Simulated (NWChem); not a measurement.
## Run report: RbBr, excited-state calculation (part 1 of 3)

The run: excited-state calculation of RbBr, SMILES [Br][Rb]. Method and program: TDA (G96LYP)/CRENBL, RKS, core potentials CRENBL (NWChem 7.3.0).

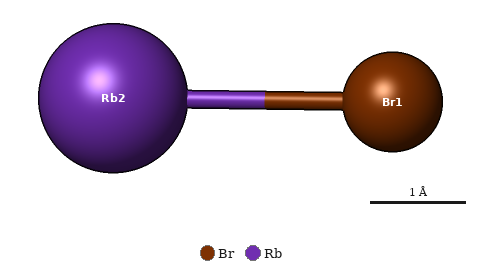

**Figure 1.** The structure (ball-and-stick view, seen at a tilt; atoms are numbered from 1 in the order of the input). Sticks mark near contacts. Bond lengths as drawn: Br–Rb 2.94 Å.

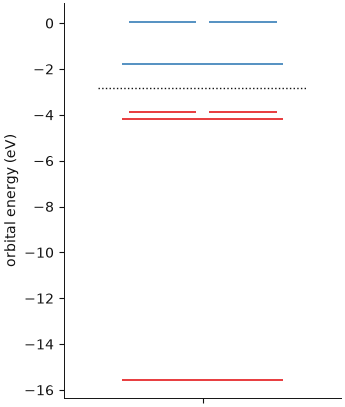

**Figure 2.** Orbital energies near the frontier; the dotted line parts filled from empty levels, and levels within 0.02 eV of each other stand side by side. Highest filled −3.87 eV, lowest empty −1.79 eV, 2.08 eV apart.

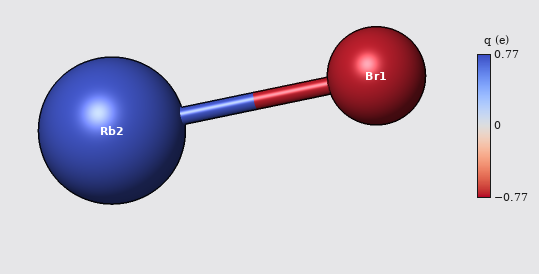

**Figure 3.** Mulliken charges, as the colour of each atom (ball-and-stick view, seen at an oblique angle; atoms are numbered from 1 in the order of the input). By element: Br −0.73 and Rb +0.73 e.

The input and output of the run follow.

## Input file
```
start a
title "BrRb"
memory total 2200 mb

geometry units bohr noautosym nocenter noautoz
   Br   0.00000000   0.00000000   0.00000000
   Rb   0.00000000   0.00000000   5.56475967
end

basis spherical bse
   * library CRENBL
end

ecp bse
   Br library CRENBL
   Rb library CRENBL
end

dft
   xc gill96 lyp
   grid coarse
   convergence damp 70 ncydp 5
   maxiter 100
   mulliken
end

tddft
   cis
   nroots 2
   nosinglet
end

task tddft energy
```

Run as:
```bash
nwchem a.nw > a.out
```

## Log
```
Northwest Computational Chemistry Package (NWChem) 7.3.0
             --------------------------------------------------------

           Job information
           ---------------

    nwchem branch   = 7.3.0
    use scalapack   = T
    input           = a.nw
    prefix          = a.
    data base       = ./a.db
    status          = startup
    nproc           =        1

           Memory information
           ------------------

    heap     =     72089598 doubles =      550.0 Mbytes
    stack    =     72089595 doubles =      550.0 Mbytes
    global   =    144179200 doubles =     1100.0 Mbytes (distinct from heap & stack)
    total    =    288358393 doubles =     2200.0 Mbytes
    verify   = yes
    hardfail = no

           Directory information
           ---------------------

  0 permanent = .
  0 scratch   = .

                                NWChem Input Module
                                -------------------

                                       BrRb
                                       ----

                             Geometry "geometry" -> ""
                             -------------------------

 Output coordinates in a.u. (scale by  1.000000000 to convert to a.u.)

  No.       Tag          Charge          X              Y              Z
 ---- ---------------- ---------- -------------- -------------- --------------
    1 Br                  35.0000     0.00000000     0.00000000     0.00000000
    2 Rb                  37.0000     0.00000000     0.00000000     5.56475967

      Atomic Mass
      -----------

      Br                79.916500
      Rb                84.911700

 Effective nuclear repulsion energy (a.u.)     232.7144525183

            Nuclear Dipole moment (a.u.)
            ----------------------------
        X                 Y               Z
 ---------------- ---------------- ----------------
     0.0000000000     0.0000000000   205.8961077900

            XYZ format geometry
            -------------------
     2
 geometry
 Br                    0.00000000     0.00000000     0.00000000
 Rb                    0.00000000     0.00000000     2.94474421

 ==============================================================================
                                internuclear distances
 ------------------------------------------------------------------------------
       center one      |      center two      | atomic units |       a.u.
 ------------------------------------------------------------------------------
    2 Rb               |   1 Br               |     5.56476  |     5.56476
 ------------------------------------------------------------------------------
                         number of included internuclear distances:          1
 ==============================================================================

 Summary of "ao basis" -> "" (spherical)
 ------------------------------------------------------------------------------
       Tag                 Description            Shells   Functions and Types
 ---------------- ------------------------------  ------  ---------------------
 *                           CRENBL                   on all atoms

                 ECP       "ecp basis" -> "" (cartesian)
                -----
  [basis functions not shown]

                                 NWChem DFT Module
                                 -----------------

                                       BrRb

                      Basis "ao basis" -> "ao basis" (spherical)
                      -----
  [basis functions not shown]

 Summary of "ao basis" -> "ao basis" (spherical)
 ------------------------------------------------------------------------------
       Tag                 Description            Shells   Functions and Types
 ---------------- ------------------------------  ------  ---------------------
 Br                          CRENBL                 10       32   3s3p4d
 Rb                          CRENBL                 10       20   5s5p

 Summary of "ao basis" -> "ao basis" (spherical)
 ------------------------------------------------------------------------------
       Tag                 Description            Shells   Functions and Types
 ---------------- ------------------------------  ------  ---------------------
 Br                          CRENBL                 10       32   3s3p4d
 Rb                          CRENBL                 10       20   5s5p

  Caching 1-el integrals

            General Information
            -------------------
          SCF calculation type: DFT
          Wavefunction type:  closed shell.
          No. of atoms     :     2
          No. of electrons :    26
           Alpha electrons :    13
            Beta electrons :    13
          Charge           :     0
          Spin multiplicity:     1
          Use of symmetry is: off; symmetry adaption is: off
          Maximum number of iterations: 100
          AO basis - number of functions:    52
                     number of shells:    20
          Convergence on energy requested:  1.00D-06
          Convergence on density requested:  1.00D-05
          Convergence on gradient requested:  5.00D-04

              XC Information
              --------------
                   Gill 1996   Exchange Functional  1.000
              Lee-Yang-Parr Correlation Functional  1.000

             Grid Information
             ----------------
          Grid used for XC integration:  coarse
          Radial quadrature: Mura-Knowles
          Angular quadrature: Lebedev.
          Tag              B.-S. Rad. Rad. Pts. Rad. Cut. Ang. Pts.
          ---              ---------- --------- --------- ---------
          Br                  1.15       95          11.0       302
          Rb                  2.35      104          14.0       302
          Grid pruning is: on
          Number of quadrature shells:   199
          Spatial weights used:  Erf1

          Convergence Information
          -----------------------
          Convergence aids based upon iterative change in
          total energy or number of iterations.
          Levelshifting, if invoked, occurs when the
          HOMO/LUMO gap drops below (HL_TOL):  1.00D-02
          DIIS, if invoked, will attempt to extrapolate
          using up to (NFOCK): 10 stored Fock matrices.

                    Damping(70%)  Levelshifting(0.5)       DIIS
                  --------------- ------------------- ---------------
          dE  on:    start            ASAP                start
          dE off:    5 iters        100 iters           100 iters

      Screening Tolerance Information
      -------------------------------
          Density screening/tol_rho:  1.00D-10
          AO Gaussian exp screening on grid/accAOfunc:  14
          CD Gaussian exp screening on grid/accCDfunc:  20
          XC Gaussian exp screening on grid/accXCfunc:  20
          Schwarz screening/accCoul:  1.00D-08

      Superposition of Atomic Density Guess
      -------------------------------------

 Sum of atomic energies:        -126.98705400

      Non-variational initial energy
      ------------------------------

 Total energy =    -176.712581
 1-e energy   =    -364.850893
 2-e energy   =     160.643864
 HOMO         =      -0.400741
 LUMO         =      -0.045331

   Time after variat. SCF:      0.1

     ---------------------------------------------
      Total Density - Mulliken Population Analysis
     ---------------------------------------------

    Atom       Charge   Shell Charges
 -----------   ------   -------------------------------------------------------
    1 Br  17    17.95  -0.45  1.26  1.17 -0.10  3.11  2.95  0.16  1.88  4.94  3.03
    2 Rb   9     8.05  -1.51  2.03  1.47  0.06 -0.01 -0.15  3.52  2.60  0.05 -0.00
   Time prior to 1st pass:      0.1

 Grid_pts file          = ./a.gridpts.0
 Record size in doubles =  12289        No. of grid_pts per rec  =   3070
 Max. records in memory =     23        Max. recs in file   = *********

           Memory utilization after 1st SCF pass:
           Heap Space remaining (MW):       38.25            38246334
          Stack Space remaining (MW):       72.09            72089212

   convergence    iter        energy       DeltaE   RMS-Dens  Diis-err    time
 ---------------- ----- ----------------- --------- --------- ---------  ------
 d=70,ls=0.0,diis     1   -180.5050581494 -2.08D+02  6.97D-02  1.45D+00     0.2
 d=70,ls=0.0,diis     2   -180.5222192087 -1.72D-02  1.78D-02  4.72D-01     0.2
 d=70,ls=0.0,diis     3   -180.5276835113 -5.46D-03  8.83D-03  2.40D-01     0.3
 d=70,ls=0.0,diis     4   -180.5377587259 -1.01D-02  8.50D-03  1.31D-01     0.4
 d=70,ls=0.0,diis     5   -180.5456588408 -7.90D-03  6.61D-03  6.53D-02     0.4
  Resetting Diis
 d= 0,ls=0.0,diis     6   -180.5510864564 -5.43D-03  4.76D-03  3.22D-02     0.5
 d= 0,ls=0.0,diis     7   -180.5630003696 -1.19D-02  7.39D-05  9.78D-07     0.6
 d= 0,ls=0.0,diis     8   -180.5630003030  6.65D-08  5.15D-05  1.36D-06     0.7
 d= 0,ls=0.0,diis     9   -180.5630005644 -2.61D-07  9.29D-06  2.47D-08     0.7

         Total DFT energy =     -180.563000564361
      One electron energy =     -368.285243903578
           Coulomb energy =      179.783892866549
    Exchange-Corr. energy =      -19.556098357680
 Nuclear repulsion energy =       27.494448830348

 Numeric. integr. density =       25.999994963845

     Total iterative time =      0.7s

                       DFT Final Molecular Orbital Analysis
                       ------------------------------------

 Vector    1  Occ=2.000000D+00  E=-2.603691D+00
              MO Center= -1.8D-10, -1.9D-10,  6.8D-04, r^2= 1.1D-01
   Bfn.  Coefficient  Atom+Function         Bfn.  Coefficient  Atom+Function
  ----- ------------  ---------------      ----- ------------  ---------------
    25      0.534919  1 Br d  0              30      0.393320  1 Br d  0
    20      0.284141  1 Br d  0              15      0.058231  1 Br d  0

 Vector    2  Occ=2.000000D+00  E=-2.602999D+00
              MO Center= -1.7D-10, -1.6D-10,  4.2D-04, r^2= 1.1D-01
   Bfn.  Coefficient  Atom+Function         Bfn.  Coefficient  Atom+Function
  ----- ------------  ---------------      ----- ------------  ---------------
    26      0.380327  1 Br d  1              24      0.376261  1 Br d -1
    31      0.279544  1 Br d  1              29      0.276555  1 Br d -1
    21      0.202020  1 Br d  1              19      0.199860  1 Br d -1
    16      0.041402  1 Br d  1              14      0.040960  1 Br d -1

 Vector    3  Occ=2.000000D+00  E=-2.602999D+00
              MO Center=  4.4D-10,  4.3D-10,  4.2D-04, r^2= 1.1D-01
   Bfn.  Coefficient  Atom+Function         Bfn.  Coefficient  Atom+Function
  ----- ------------  ---------------      ----- ------------  ---------------
    24      0.380327  1 Br d -1              26     -0.376261  1 Br d  1
    29      0.279544  1 Br d -1              31     -0.276555  1 Br d  1
    19      0.202020  1 Br d -1              21     -0.199860  1 Br d  1
    14      0.041402  1 Br d -1              16     -0.040960  1 Br d  1

 Vector    4  Occ=2.000000D+00  E=-2.601159D+00
              MO Center=  1.5D-10,  1.7D-10,  1.3D-16, r^2= 1.1D-01
   Bfn.  Coefficient  Atom+Function         Bfn.  Coefficient  Atom+Function
  ----- ------------  ---------------      ----- ------------  ---------------
    27      0.535151  1 Br d  2              32      0.392971  1 Br d  2
    22      0.284244  1 Br d  2              17      0.058255  1 Br d  2

 Vector    5  Occ=2.000000D+00  E=-2.601159D+00
              MO Center= -2.6D-10, -2.6D-10,  3.4D-16, r^2= 1.1D-01
   Bfn.  Coefficient  Atom+Function         Bfn.  Coefficient  Atom+Function
  ----- ------------  ---------------      ----- ------------  ---------------
    23      0.535151  1 Br d -2              28      0.392971  1 Br d -2
    18      0.284244  1 Br d -2              13      0.058255  1 Br d -2
```

Timing: the NWChem run behind this (2 atoms in its input) took 2 s of wall time on one thread of Intel Xeon Platinum 8581C (Emerald Rapids). The host was shared with other jobs.
